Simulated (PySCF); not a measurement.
**AlAs (charge +1, quartet): density, localisation and related maps**

```xyz
2

Al    0.0000    0.0000   -1.9050
As    0.0000    0.0000    0.6860
```

Theory: PySCF 2.14.0, PBE0/def2-TZVPPD, non-relativistic Hamiltonian with scalar-relativistic core potentials where named, at a bond length of 2.591 Å.

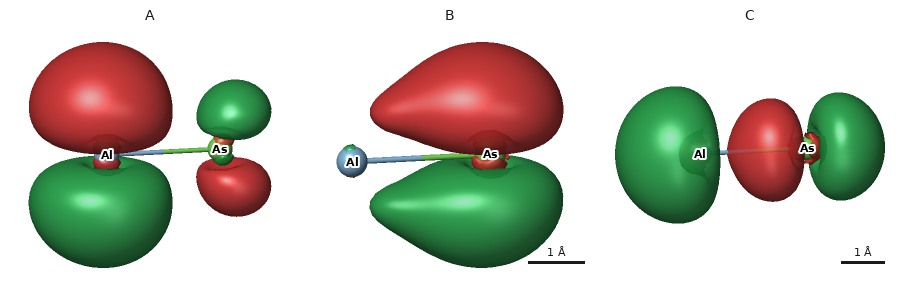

Figure 1. Three frontier α-spin orbitals, each drawn at the value that holds 80 % of its norm (green and red are the two phases), in no order; of a degenerate pair one member is drawn.

**Name the orbitals and rank them from lowest to highest energy.**

Orbital B: π, occupied in this spin, −12.89 eV; mainly on As (95 %).
Orbital C: σ, occupied in this spin, −12.52 eV; shared between the atoms (Al 55 %, As 45 %).
Orbital A: π, empty in this spin, −7.47 eV; mainly on Al (90 %).

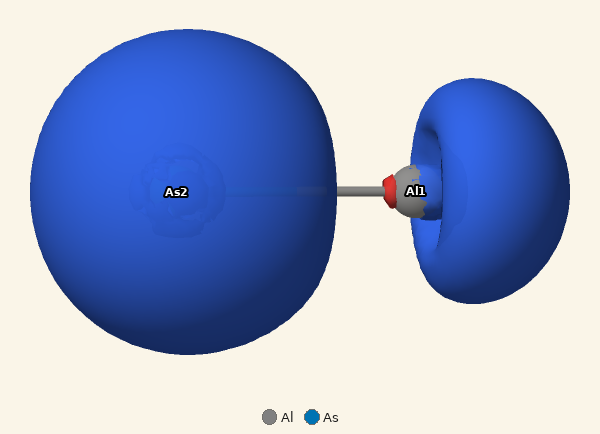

Figure 2. Isosurfaces of the spin density (α minus β) at +0.03 (blue) and −0.03 e/Å³ (red), seen from one side.

**Describe the spin distribution.**

The unpaired spin (3 electrons) lies mostly on As2 (about 2.3) and Al1 (about 0.7), in electrons by Hirshfeld's partition.

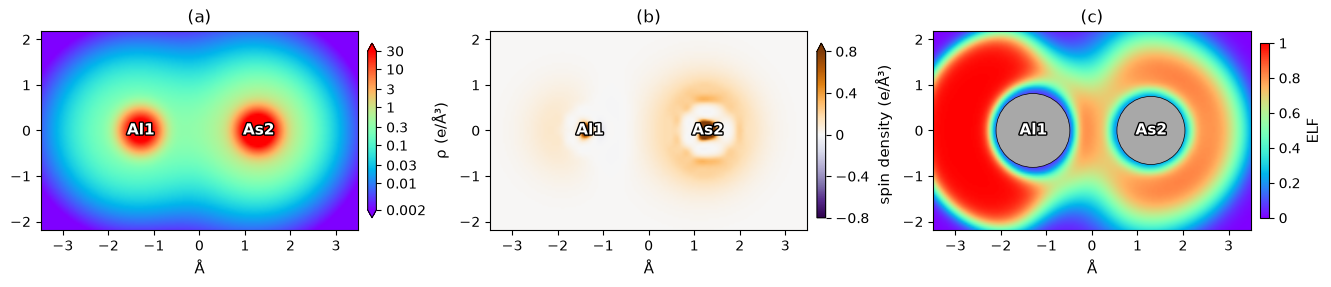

Figure 3. (a) total electron density; (b) spin density (α minus β); (c) ELF on a plane that holds the molecular axis. Grey discs cover the atomic cores in the ELF map.

**What does the map show?**

- The section cuts through Al and As sites.
- Al–As (2.59 Å): ρ is about 0.37 e/Å³ halfway, with its minimum of 0.33 e/Å³ about 1.0 Å from Al; the ELF peaks at about 0.80 in the valence shell of As, 1.4 Å from its nucleus, and is about 0.80 at the midpoint.
- The ELF also peaks beside As2, away from the bonds: non-bonding electrons, paired or unpaired.
